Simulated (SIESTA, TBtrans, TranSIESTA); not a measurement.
# Green-function transport: K chain with CO on top of one atom (relaxed at zero bias, lead layers held), part 2 of 4

Wanted: T(E) and the current-voltage curve of K chain with CO on top of one atom (relaxed at zero bias, lead layers held). The current runs along the third cell vector; the first and last atoms are layers of the leads.

SIESTA 5.4.2, TranSIESTA 5.4.2 and TBtrans 5.4.2; LDA, numerical atomic orbitals (DZP), PseudoDojo norm-conserving files converted to PSML; Green functions with half-infinite leads (the session's first sound run).

So far. Step 2 (Relaxing the channel): The path lists 26 of the run's 27 geometries; the energy of the last one is missing from the table. From the first geometry to the last the energy changes by -0.274 eV. Step 3 (The electrode): SIESTA lists orbital radii in bohr. The longest on the lead's atoms, 9.87 bohr, is 5.22 Å, so two such orbitals overlap up to 10.45 Å; the nearest atoms of layers two apart are 12.30 Å apart.

**4. The junction at zero bias, case first run**

This step: LDA, numerical atomic orbitals (DZP), PseudoDojo norm-conserving files converted to PSML; open system by non-equilibrium Green functions (TranSIESTA 5.4.2).

System of this step: K chain with CO on top of one atom as built, then relaxed. The cell holds 11 atoms: 9 K, 1 C and 1 O. Cell: a = 9.000 Å, b = 9.000 Å, c = 36.900 Å, α = 90.0°, β = 90.0°, γ = 90.0°. Regions: left electrode layer, 2 atoms (2 K); scattering region, 7 atoms (5 K, 1 C and 1 O); right electrode layer, 2 atoms (2 K). Vacuum lies along a and b. The structure's axis is c.

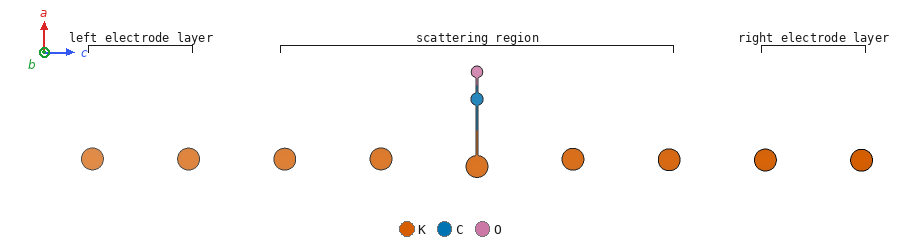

The cell of this step (potassium orange, carbon blue, oxygen pink).

The scattering region is made self-consistent with the leads attached; the density comes from a contour in the complex plane, and the charge is free to flow in or out.

DEV.fdf reads:

```
SystemLabel DEV
NumberOfAtoms 11
NumberOfSpecies 3
%block ChemicalSpeciesLabel
  1 19 K
  2 6 C
  3 8 O
%endblock ChemicalSpeciesLabel
LatticeConstant 1.0 Ang
%block LatticeVectors
  9.000000 0.000000 0.000000
  0.000000 9.000000 0.000000
  0.000000 0.000000 36.900000
%endblock LatticeVectors
AtomicCoordinatesFormat Ang
%block AtomicCoordinatesAndAtomicSpecies
  4.500000 4.500000 2.050000 1
  4.500000 4.500000 6.150000 1
  4.503175 4.500000 10.253972 1
  4.521273 4.500000 14.356831 1
  4.205860 4.499999 18.449998 1
  7.061639 4.500000 18.449997 2
  8.216830 4.500001 18.449999 3
  4.521274 4.500000 22.543153 1
  4.503175 4.500000 26.646026 1
  4.500000 4.500000 30.750000 1
  4.500000 4.500000 34.850000 1
%endblock AtomicCoordinatesAndAtomicSpecies
XC.Functional LDA
XC.Authors PW92
PAO.BasisSize DZP
PAO.EnergyShift 0.01 Ry
PAO.SplitNorm 0.15
Mesh.Cutoff 300 Ry
ElectronicTemperature 300 K
Spin non-polarized
MaxSCFIterations 200
SCF.MustConverge true
SCF.DM.Tolerance 0.002
SCF.H.Tolerance 0.03 eV
TS.SCF.DM.Tolerance 0.0001
TS.SCF.H.Tolerance 2.205e-04 Ry
SCF.Mixer.Method Pulay
SCF.Mixer.Weight 0.1
SCF.Mixer.History 10
WriteMullikenPop 1
%block kgrid.MonkhorstPack
  1 0 0 0.0
  0 1 0 0.0
  0 0 5 0.0
%endblock kgrid.MonkhorstPack
%block TS.Elecs
  Left
  Right
%endblock TS.Elecs
%block TS.Elec.Left
  HS ELEC.TSHS
  DM-init bulk
  chemical-potential Left
  semi-inf-direction -A3
  electrode-position 1
  bulk true
  Eta 0.0001 eV
  Out-of-core true
  tbt.Out-of-core false
%endblock TS.Elec.Left
%block TS.Elec.Right
  HS ELEC.TSHS
  DM-init bulk
  chemical-potential Right
  semi-inf-direction +A3
  electrode-position end -1
  bulk true
  Eta 0.0001 eV
  Out-of-core true
  tbt.Out-of-core false
%endblock TS.Elec.Right
%block TS.ChemPots
  Left
  Right
%endblock TS.ChemPots
%block TS.ChemPot.Left
  mu V/2
  contour.eq
    begin
      C-Left
      T-Left
    end
%endblock TS.ChemPot.Left
%block TS.Contour.C-Left
  part circle
  from -60.0 eV + V/2 to -10 kT + V/2
  points 40
  method g-legendre
%endblock TS.Contour.C-Left
%block TS.Contour.T-Left
  part tail
  from prev to inf
  points 10
  method g-fermi
%endblock TS.Contour.T-Left
%block TS.ChemPot.Right
  mu -V/2
  contour.eq
    begin
      C-Right
      T-Right
    end
%endblock TS.ChemPot.Right
%block TS.Contour.C-Right
  part circle
  from -60.0 eV - V/2 to -10 kT - V/2
  points 40
  method g-legendre
%endblock TS.Contour.C-Right
%block TS.Contour.T-Right
  part tail
  from prev to inf
  points 10
  method g-fermi
%endblock TS.Contour.T-Right
TS.Elecs.Neglect.Principal true
TS.Contours.Eq.Pole 2.5 eV
%block TS.Contours.nEq
  neq
%endblock TS.Contours.nEq
%block TS.Contour.nEq.neq
  part line
  from -|V|/2 - 5 kT to |V|/2 + 5 kT
  delta 0.02 eV
  method mid-rule
%endblock TS.Contour.nEq.neq
SaveElectrostaticPotential true
DM.UseSaveDM true
SolutionMethod transiesta
TS.Voltage 0 eV
TS.SCF.dQ.Converge false
TS.Contours.nEq.Eta 0.005 eV
```

Started as:

```bash
OMP_NUM_THREADS=1 mpirun -n 4 siesta DEV.fdf > main.scf0.out
```

What it wrote:

```text
[set-up: chosen lines alone; mixer, timer, moment and ruler lines and repeats of a warning are left out throughout]
                           *  WELCOME TO SIESTA  *
reinit: Reading from file DEV.fdf
reinit: System Label: DEV
Semicore shell(s) with  8 electrons included in the valence for K
# WARNING: This information might be incomplete!
siesta: System type = bulk
initatomlists: Number of atoms, orbitals, and projectors:     11   107   183
redata: Spin configuration                          = none
redata: Mesh Cutoff                                 =   300.0000 Ry
redata: Max. number of SCF Iter                     =      200
Total number of electrons:    91.000000
siesta: k-grid: Number of k-points = 3
ts: Voltage                                         =    0.0000 Volts
ts: Electronic temperature                          =  300.000000 K
ts: Solution method                                 =    BTD
ts:           >> Electrodes <<
ts: >> Left
ts:   Semi-infinite direction for electrode         = negative wrt. E3
ts:   Chemical shift                                =    0.000000 eV
ts:   Electronic temperature                        =  300.000000 K
ts:   Bulk H, S in electrode region                 =    T
ts: >> Right
ts:   Semi-infinite direction for electrode         = positive wrt. E3
ts:   Chemical shift                                =    0.000000 eV
ts:   Electronic temperature                        =  300.000000 K
ts:   Bulk H, S in electrode region                 =    T
ts:            >> Residual contour <<
ts:    Number of poles                              =   16
ts:          >> Equilibrium contour <<
 Left principal cell is perfect!
 Right principal cell is perfect!
Attempting to read DM, EDM from TSDE file... Failed...
Attempting to read DM from file... Failed...
transiesta: Initialization run using siesta
InitMesh: MESH = 96 x 96 x 400 = 3686400
InitMesh: Mesh cutoff (required, used) =   300.000   314.456 Ry
[...]
iscf     Eharris(eV)        E_KS(eV)     FreeEng(eV)     dDmax    Ef(eV) dHmax(eV)
   scf:    1    -7920.307007    -7920.186071    -7920.218478  0.898496 -2.354487 15.597631
   scf:    2    -7902.396418    -7919.318163    -7919.346410  0.810091 -1.949461 16.610343
   scf:    3    -7926.419833    -7924.689554    -7924.715731  0.218905 -2.269098  4.146226
   scf:    4    -7925.076027    -7924.941367    -7924.968712  0.040545 -2.313285  1.929685
   scf:    5    -7925.083598    -7925.040134    -7925.069481  0.055653 -2.361058  1.157932
   scf:    6    -7925.144598    -7925.108929    -7925.136956  0.044215 -2.470837  0.324008
   scf:    7    -7925.106767    -7925.111233    -7925.139836  0.012136 -2.465307  0.346487
   scf:    8    -7925.114894    -7925.114268    -7925.142501  0.010288 -2.470855  0.037940
   scf:    9    -7925.109435    -7925.112711    -7925.141516  0.009249 -2.465263  0.251185
   scf:   10    -7925.114658    -7925.114124    -7925.142707  0.004742 -2.463529  0.037303
   scf:   11    -7925.114291    -7925.114277    -7925.142691  0.002517 -2.461863  0.056109
   scf:   12    -7925.114358    -7925.114322    -7925.142723  0.000479 -2.461511  0.038132
   scf:   13    -7925.113875    -7925.114162    -7925.142709  0.002668 -2.461703  0.051329
   scf:   14    -7925.114353    -7925.114274    -7925.142752  0.001324 -2.461512  0.005463
SCF Convergence by DM+H criterion
max |DM_out - DM_in|         :     0.0013237353
max |H_out - H_in|      (eV) :     0.0054634765
SCF cycle converged after 14 iterations
[...]
*  WELCOME TO TRANSIESTA  *
[...]
transiesta: Initializing bulk DM in electrodes.
[...]
transiesta: Charge distribution, target =     91.00000
Total charge                  [Q]  :     90.99457
Device                        [D]  :     54.70810
Left                          [E1] :    17.73490
Left                 / device [C1] :     0.27579
Right                         [E2] :    17.73490
Right                / device [C2] :     0.27579
Other                         [O]  :      0.26510
Excess charge                [dQ]  : -5.43251E-03
ts-q:         D        E1        C1        E2        C2         dQ
ts-q:    54.665    17.735     0.270    17.735     0.270 -0.607E-01
[...]
iscf     Eharris(eV)        E_KS(eV)     FreeEng(eV)     dDmax    Ef(eV) dHmax(eV)
ts-scf:    1    -9504.365763    -9504.611009    -9504.611009  0.023085 -2.461512  0.176887
ts-q:    54.724    17.735     0.278    17.735     0.278  0.153E-01
ts-scf:    2    -9505.079547    -9504.845302    -9504.845302  0.013185 -2.461512  0.211463
ts-q:    54.701    17.735     0.277    17.735     0.277 -0.101E-01
ts-scf:    3    -9504.719980    -9504.784373    -9504.784373  0.004595 -2.461512  0.056935
ts-q:    54.711    17.735     0.279    17.735     0.279  0.375E-02
ts-scf:    4    -9504.877596    -9504.830475    -9504.830475  0.002910 -2.461512  0.030123
ts-q:    54.709    17.735     0.279    17.735     0.279  0.256E-02
ts-scf:    5    -9504.835508    -9504.833062    -9504.833062  0.001827 -2.461512  0.008966
ts-q:    54.710    17.735     0.279    17.735     0.279  0.315E-02
ts-scf:    6    -9504.832209    -9504.832612    -9504.832612  0.000426 -2.461512  0.004822
ts-q:    54.711    17.735     0.279    17.735     0.279  0.312E-02
ts-scf:    7    -9504.830274    -9504.831444    -9504.831444  0.000330 -2.461512  0.004219
ts-q:    54.710    17.735     0.279    17.735     0.279  0.263E-02
ts-scf:    8    -9504.829467    -9504.830477    -9504.830477  0.000100 -2.461512  0.001894
SCF Convergence by DM+H criterion
max |DM_out - DM_in|         :     0.0000995878
max |H_out - H_in|      (eV) :     0.0018937672
     Q(TS) - Q(dev)          :     0.0026304301
SCF cycle converged after 8 iterations
[...]
siesta: E_KS(eV) =            -7925.0977
[...]
Max    0.034087    constrained
[...]
Max    0.031695    constrained
[...]
transiesta: Charge distribution, target =     91.00000
Total charge                  [Q]  :     91.00263
Device                        [D]  :     54.71010
Left                          [E1] :    17.73490
Left                 / device [C1] :     0.27882
Right                         [E2] :    17.73490
Right                / device [C2] :     0.27882
Other                         [O]  :      0.26510
Excess charge                [dQ]  :  2.63043E-03
[...]
siesta: Final energy (eV):
siesta:  Band Struct. =   -1781.524990
siesta:       Kinetic =    2906.110545
siesta:       Hartree =    4815.261708
siesta:         Edftu =       0.000000
siesta:       Eso     =       0.000000
siesta:    Ext. field =       0.000000
siesta:         Exch. =   -1495.156099
siesta:         Corr. =    -176.138822
siesta:     Bulk bias =       0.000000
siesta:   Exch.-corr. =   -1671.294921
siesta:  Ion-electron =  -12716.928951
siesta:       Ion-ion =   -1258.246054
siesta:       Ekinion =       0.000000
siesta: D3 dispersion =       0.000000
siesta:         Total =   -7925.097673
ts:         E-dN  =       0.000000
ts:     Band Stru =   -1055.039941
ts:       Kinetic =    1791.371701
ts:      Ion-elec =  -13181.922910
ts:         Total =   -9504.830477
siesta:         Fermi =      -2.461512
[...]
WARNING: BASIS_ENTHALPY and BASIS_HARRIS_ENTHALPY files are deprecated. They will be removed in future releases.
[...]
Mulliken Atomic Populations:
Atom #   charge [q] valence [e]  Species
     1    -0.000148    9.000148  K
     2    -0.006710    9.006710  K
     3     0.015416    8.984584  K
     4    -0.080804    9.080804  K
     5     0.136564    8.863436  K
     6    -0.258629    4.258629  C
     7     0.263935    5.736065  O
     8    -0.080807    9.080807  K
     9     0.015411    8.984589  K
    10    -0.006711    9.006711  K
    11    -0.000148    9.000148  K
--------------------
 Total    -0.002630
dhscf: Vacuum level (max, mean) =   -0.041988   -0.081385 eV
[...]
Job completed
Job completed
```

It took 13 s on 4 MPI ranks of Arm Neoverse V2, shared host; peak memory 1.2 GiB.

This step gave:

| Quantity | Value |
| --- | --- |
| orbitals | 107 |
| excess charge of the open region | 0.00263 e |

The open region is not held to a fixed charge; it ends 0.0026 electron over neutrality, which is small.

**5. T(E) at 0 V, case first run**

This step: LDA, numerical atomic orbitals (DZP), PseudoDojo norm-conserving files converted to PSML; open system by non-equilibrium Green functions (TBtrans 5.4.2).

T(E) comes from the Green function of the saved Hamiltonian with both leads attached, energy by energy.

TBT.fdf reads:

```
TS.Voltage 0 eV
%block TBT.k
  1 0 0 0.0
  0 1 0 0.0
  0 0 1 0.0
%endblock TBT.k
%block TBT.Contour.line
  from -2.0125 eV to 2.0125 eV
  delta 0.025 eV
  method mid-rule
%endblock TBT.Contour.line
TBT.T.Bulk true
TBT.DOS.Gf true
TBT.T.Eig 3
TBT.Elecs.Eta 0.0001 eV
TBT.DOS.A true
TBT.Current.Orb true
%include DEV.fdf
```

Started as:

```bash
OMP_NUM_THREADS=1 mpirun -n 4 tbtrans TBT.fdf > main.tbt0.out
```

What it wrote:

```text
[set-up: chosen lines alone; mixer, timer, moment and ruler lines and repeats of a warning are left out throughout]
                           *  WELCOME TO TBtrans  *
reinit: Reading from file TBT.fdf
reinit: System Label: DEV
tbt: Number of transport k-points = 1
tbt: Electronic temperature (reference)             =  300.0000 K
tbt: No applied bias
tbt:           >> Electrodes <<
tbt: >> Left
tbt:   Chemical shift                               =    0.000000 eV
tbt:   Electronic temperature                       =  300.000000 K
tbt:   Electrode self-energy imaginary Eta          =  0.1000E-03 eV
tbt: >> Right
tbt:   Chemical shift                               =    0.000000 eV
tbt:   Electronic temperature                       =  300.000000 K
tbt:   Electrode self-energy imaginary Eta          =  0.1000E-03 eV
ts:              >> TBtrans contour <<
 Left principal cell is perfect!
 Right principal cell is perfect!
Region (7): [A]-device
  [ 3 -- 9 ]
  [ 1 -- 2 ]
  [ 3 -- 4 ]
  [ 10 -- 11 ]
  [ 8 -- 9 ]
Region (3): [TRI] device region
tbt: [memory] sum of electrode and sparse: 284.738 kB
tbt: Estimated file size of DEV.TBT.nc: 2.834 MB
[...]
Currents (ensure entire Fermi function window):
Left -> Right, V [V] / I [A]:  0.00000     V /  0.00000     A
Left -> Right, V [V] / P [W]:  0.00000     V /  0.00000     W
```

Elapsed: 0.67 s, on 4 MPI ranks; peak memory 0.18 GiB.

This step gave:

```
transmission at the Fermi level : 0.3560
open channels of the lead       : 0.9996
conductance                     : 0.3508 G₀
thermopower                     : 18.16 μV/K
```

One spin; set to 0 where a lead has no channel. The transmission by energy, zero at the Fermi level:

```
energy (eV)  transmission
    -2.0000             0
    -1.7500             0
    -1.5000             0
    -1.2500             0
    -1.0000             0
    -0.7500             0
    -0.5000         0.170
    -0.2500         0.401
    -0.1500         0.430
     0.0000         0.356
     0.2500        0.0697
     0.5000        0.0925
     0.7500         0.538
     1.0000         0.759
     1.2500         0.811
     1.5000         0.780
     1.6750         0.915
     1.7500         0.409
     2.0000          1.68
```

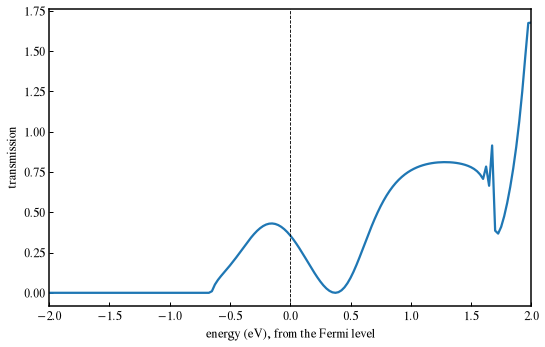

Transmission against energy.

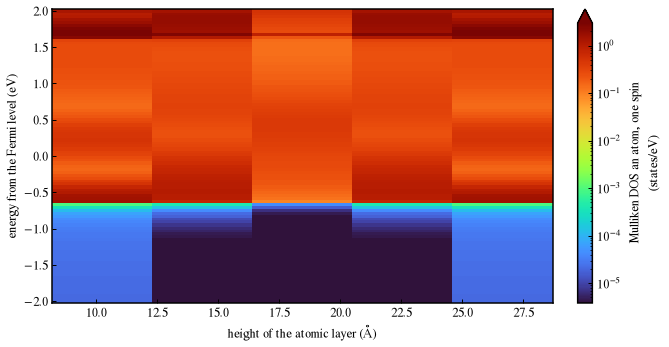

Mulliken DOS an atom, one spin over height of the atomic layer and energy from the Fermi level.

One spin. Open channels of the lead against energy, zero at the Fermi level:

```csv
energy (eV),open channels of the lead
-0.800,9.7e-9
-0.600,0.999
-0.400,0.999
-0.200,0.999
0.000,1.000
0.200,1.000
0.400,1.000
0.600,1.000
0.800,1.000
1.000,1.000
1.200,1.000
1.400,1.000
1.600,1.000
1.800,2.00
2.000,2.00
```

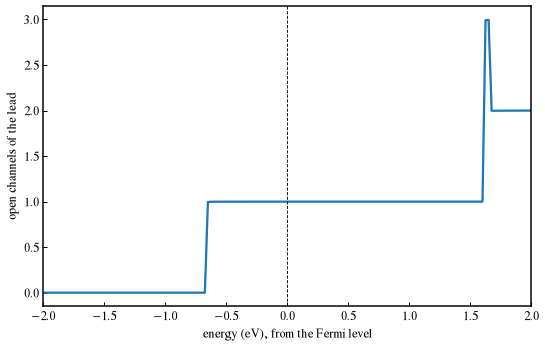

Open channels of the lead, plotted against energy.

The density of states, device has structure finer than the step of the table below, so its rows give means over 0.2 eV, whole bins alone (the curve runs from -2 to 2 eV). Peaks (eV: height): -0.57: 5.52, 1.68: 15.6.

One spin; device region. The density of states, device by energy, zero at the Fermi level; means over each step:

```csv
energy (eV),"density of states, device (states/eV)"
-0.8,2.8e-4
-0.6,3.94
-0.4,3.87
-0.2,2.67
0.0,2.48
0.2,2.65
0.4,2.60
0.6,2.18
0.8,1.82
1.0,1.63
1.2,1.51
1.4,1.44
1.6,5.88
1.8,9.02
```

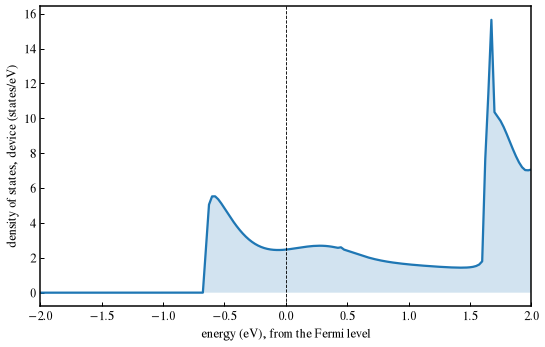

Density of states, device against energy.

The eigenchannel transmission by energy, zero at the Fermi level:

| energy (eV) | channel 1 | channel 2 | channel 3 |
| --- | --- | --- | --- |
| -1.000 | 3.0e-11 | 0 | 0 |
| -0.500 | 0.170 | 3.2e-11 | 0 |
| 0.000 | 0.356 | 3.1e-11 | 0 |
| 0.500 | 0.0925 | 1.6e-11 | 0 |
| 1.000 | 0.759 | 2.0e-11 | 0 |
| 1.500 | 0.780 | 3.5e-11 | 1.8e-11 |
| 2.000 | 0.931 | 0.747 | 2.7e-6 |

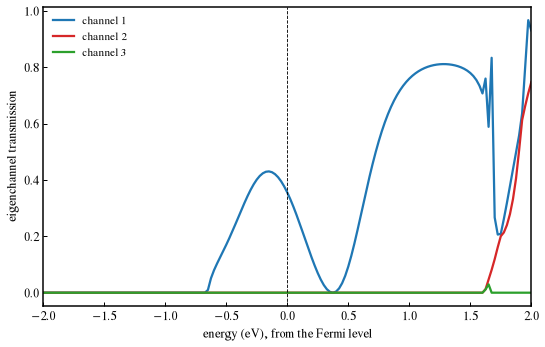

Eigenchannel transmission against energy.

The conductance is 0.351 G0. At the Fermi level one eigenchannel carries it, with T = 0.36. By hand: With G0 = 2e²/h = 77.48 µS, G = 0.351 × 77.48 µS = 27.2 µS, a resistance of 36.8 kΩ. Mott's formula S = −(π²k²T/3e) d ln T/dE has the factor 7.33 µV/K × eV at 300 K; T(−0.05 eV) = 0.3952 and T(+0.05 eV) = 0.3056 give a slope of -2.57 per eV and S ≈ 18.8 µV/K, against 18.2 from the full integral. The shot noise follows from the channels: F = ΣT(1 − T)/ΣT = 0.229 / 0.356 = 0.64.

[end of part 2 of 4]

[Logs are printed without paths, hosts, clocks, repeated set-up lines and the standing remarks that a program may print on its own settings, such as how far it seeks lower states.]

[Hosts, paths, dates, database ids (printed as entryN), source tags and the programs' standing remarks are cut or masked in the printed files.]

[The hand estimate by Mott's formula is printed only where it lies within 25 % of the full integral.]
